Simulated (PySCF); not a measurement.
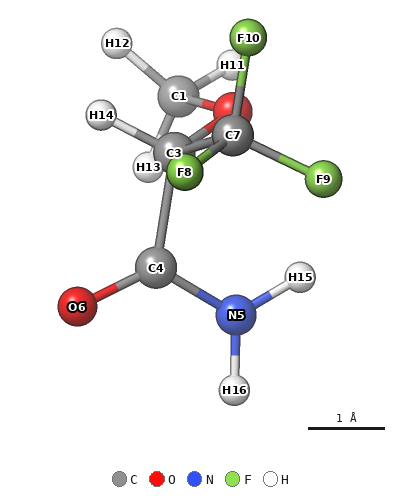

Figure 1. The structure (ball-and-stick view, seen at an oblique angle; atoms are numbered from 1 in the order of the input).

# C₄H₆F₃NO₂: excited-state calculation

C₄H₆F₃NO₂, computed with TDDFT KT3/6-31G, vertical, gas phase, core orbitals frozen in the response (PySCF 2.14.0).

The geometry comes from this level: GFN2-xTB. It belongs to a series of runs on one base structure; here: KT3/6-31G; 25 states.

Input file:
```
{"job": {"kind": "uv", "xc": "KT3", "basis": "6-31G", "nstates": 25, "ntriplets": 0, "tda": false}, "charge": 0, "multiplicity": 1}
C      1.979062    -0.562817     0.514258
O      0.812884     0.183850     0.797760
C      0.066220     0.511249    -0.345971
C     -0.774725    -0.680824    -0.880160
N     -1.259587    -1.444723     0.110218
O     -0.937132    -0.872215    -2.058149
C     -0.884634     1.638009     0.066071
F     -1.663770     2.033277    -0.944241
F     -1.700391     1.263810     1.061309
F     -0.224817     2.717958     0.493212
H      2.454010    -0.745629     1.474973
H      2.658268     0.003579    -0.130084
H      1.736028    -1.514361     0.031440
H      0.697419     0.893537    -1.162574
H     -1.107260    -1.194151     1.073366
H     -1.859174    -2.221603    -0.112838
```

The first line tells a small driver script what to run in PySCF; the rest is the geometry in Å.

Run on 1 CPU thread, shared host.

Command:
```bash
OMP_NUM_THREADS=1 python <driver script> task.json out
```

The program's output:
```
coarse grid: 14560 points
cycle   1  E = -668.9744810063  dE =  1.982e+00  |g| = 1.521e+00  |ddm| = 4.075e+00
cycle   2  E = -666.7106934590  dE =  2.264e+00  |g| = 3.556e+00  |ddm| = 7.373e+00
cycle   3  E = -669.3151128778  dE = -2.604e+00  |g| = 7.334e-01  |ddm| = 6.505e+00
cycle   4  E = -669.4240890892  dE = -1.090e-01  |g| = 2.520e-01  |ddm| = 1.090e+00
cycle   5  E = -669.4359839703  dE = -1.189e-02  |g| = 8.284e-02  |ddm| = 3.163e-01
cycle   6  E = -669.4375817471  dE = -1.598e-03  |g| = 2.300e-02  |ddm| = 1.103e-01
cycle   7  E = -669.4376969367  dE = -1.152e-04  |g| = 8.361e-03  |ddm| = 2.505e-02
cycle   8  E = -669.4377119035  dE = -1.497e-05  |g| = 2.175e-03  |ddm| = 1.190e-02
cycle   9  E = -669.4377128138  dE = -9.103e-07  |g| = 5.834e-04  |ddm| = 3.145e-03
final grid: 145288 points
cycle  10  E = -669.3405973504  dE = -7.408e-05  |g| = 2.974e-02  |ddm| = 5.725e-02
cycle  11  E = -669.3401100324  dE =  4.873e-04  |g| = 5.810e-02  |ddm| = 8.190e-02
cycle  12  E = -669.3407192836  dE = -6.093e-04  |g| = 1.262e-02  |ddm| = 6.536e-02
cycle  13  E = -669.3407530971  dE = -3.381e-05  |g| = 1.347e-03  |ddm| = 1.458e-02
cycle  14  E = -669.3407534774  dE = -3.804e-07  |g| = 4.245e-04  |ddm| = 2.063e-03
cycle  15  E = -669.3407535145  dE = -3.701e-08  |g| = 1.192e-04  |ddm| = 5.817e-04
cycle  16  E = -669.3407535176  dE = -3.156e-09  |g| = 2.134e-05  |ddm| = 1.626e-04
cycle  17  E = -669.3407535177  dE = -8.254e-11  |g| = 8.482e-06  |ddm| = 2.895e-05
```

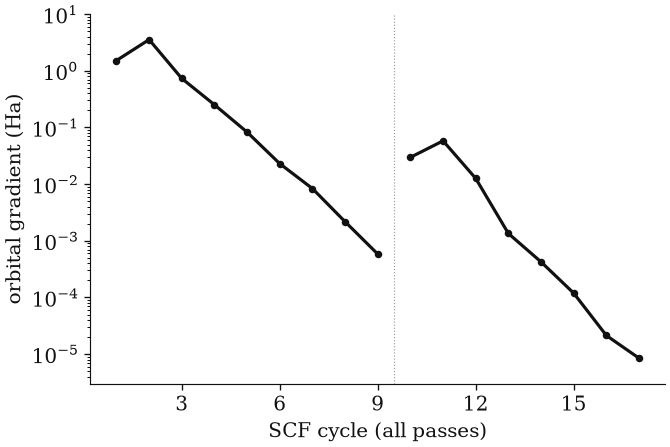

Figure 2. Convergence of the self-consistent field: orbital gradient against the SCF cycle. The dotted line marks the change from a coarse to the final integration grid. The first 9 cycles use a coarse grid, the final grid takes over at cycle 10, and the field converges after 17 cycles in all.

```
converged SCF energy = -669.3407535177

Static polarisability (au): isotropic 52.134, principal 45.971 53.756 56.676

Singlet excitations
state   eV       nm        f      main configurations
  1   5.1885    239.0   0.00314   H->L 1.00
  2   6.4882    191.1   0.00239   H-2->L 0.97
  3   6.6865    185.4   0.00410   H->L+1 0.85, H-1->L 0.14
  4   7.1679    173.0   0.04838   H-1->L 0.49, H-1->L+1 0.24, H->L+1 0.11
  5   7.5229    164.8   0.01727   H->L+2 0.85, H-1->L+1 0.13
  6   7.7065    160.9   0.00259   H-3->L 0.98
  7   7.8074    158.8   0.05307   H-1->L+1 0.44, H->L+3 0.25, H-1->L 0.12
  8   7.8629    157.7   0.01095   H->L+3 0.74, H-1->L+1 0.14
  9   8.2271    150.7   0.01439   H-2->L+1 0.80, H->L+4 0.09
 10   8.3098    149.2   0.02094   H->L+4 0.79, H-4->L 0.10
 11   8.5135    145.6   0.01788   H-1->L+2 0.90
 12   8.6077    144.0   0.03364   H-4->L 0.47, H->L+5 0.41
 13   8.6769    142.9   0.01559   H->L+5 0.46, H-1->L+3 0.28, H-4->L 0.21
 14   8.6958    142.6   0.01553   H-1->L+3 0.62, H-4->L 0.14, H->L+5 0.12
 15   8.7635    141.5   0.00327   H-5->L 0.96
 16   8.9668    138.3   0.02492   H-2->L+2 0.90
 17   9.0105    137.6   0.00275   H->L+6 0.90
 18   9.0574    136.9   0.00735   H-1->L+4 0.85
 19   9.1490    135.5   0.00926   H-6->L 0.88
 20   9.2597    133.9   0.00447   H-7->L 0.93
 21   9.3085    133.2   0.01097   H->L+7 0.55, H-2->L+3 0.27
 22   9.3296    132.9   0.00652   H-2->L+3 0.60, H->L+7 0.30
 23   9.3578    132.5   0.01315   H-3->L+1 0.90
 24   9.4426    131.3   0.00694   H->L+8 0.81, H-1->L+5 0.15
 25   9.5289    130.1   0.01232   H-1->L+5 0.65, H->L+8 0.12
```

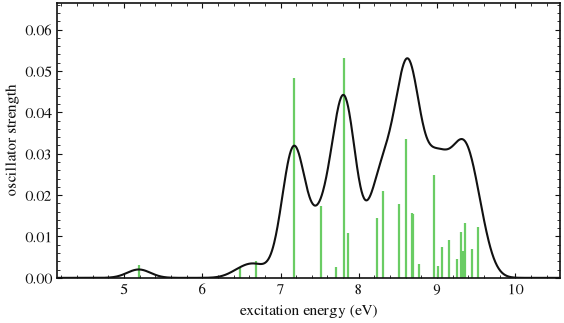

Figure 3. Computed excitations as sticks (degenerate states added up, dark ones marked on the axis), with a Gaussian envelope of 0.35 eV full width at half maximum, scaled to the tallest. Of the 25 states the lowest lies at 5.19 eV (f = 0.003); the strongest line is at 7.81 eV, or 159 nm (f = 0.053).

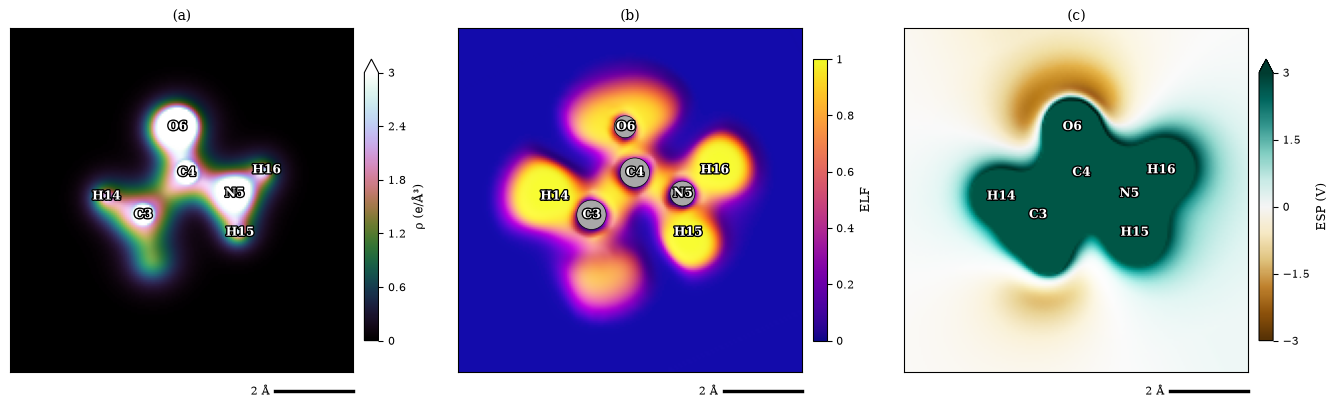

Figure 4. (a) total electron density; (b) electron localisation function; (c) electrostatic potential on the plane of atoms H15, N5 and H16. Grey discs, where drawn, cover atomic cores. C–O (1.20 Å): ρ at the midpoint is about 3.1 e/Å³; the ELF peaks at about 0.90 between the atoms; a double or triple bond.

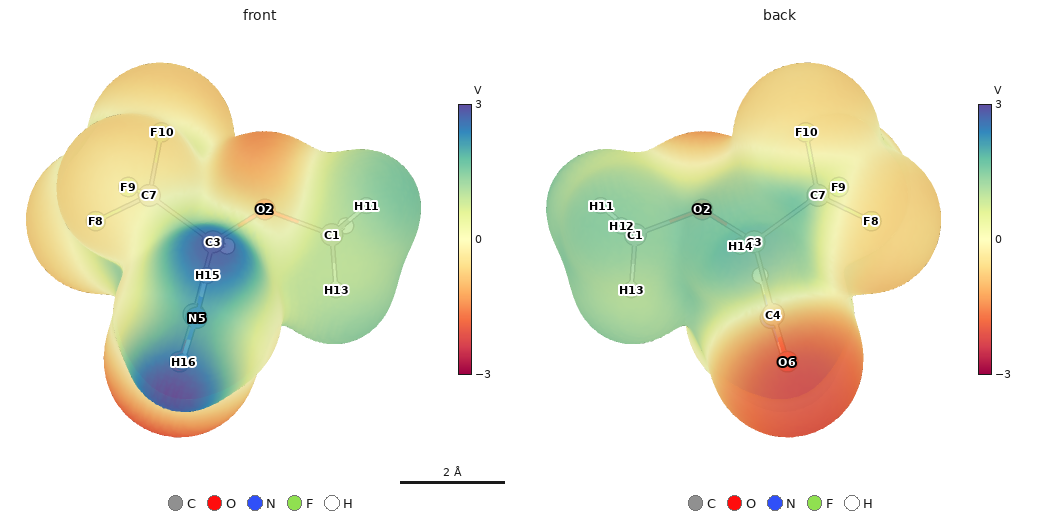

Figure 5. The molecular electrostatic potential painted on the density surface at 0.004 e/bohr³, seen at a tilt and from behind; red is negative and blue positive.

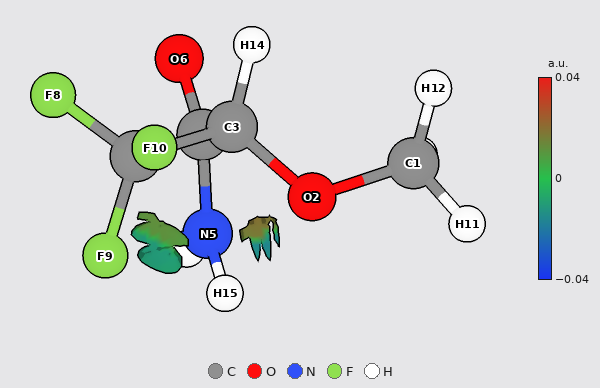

Figure 6. Non-covalent interaction (NCI) plot: the surface where the reduced density gradient is 0.4, for densities under 0.05 a.u., coloured by sign(λ₂)ρ; seen from the side.

Summary:

```csv
quantity,value
outcome,converged
total energy,−669.340754 hartree
HOMO,−5.91 eV
LUMO,−0.88 eV
dipole moment,3.71 D
mean polarisability,52.13 a.u.
lowest excitation,5.19 eV
wall time,32 s
peak memory,0.53 GiB
```

Settings chosen away from the usual ones: KT3/6-31G; 25 states.

Hardware: one thread of Arm Neoverse V2. The machine was shared with other jobs.
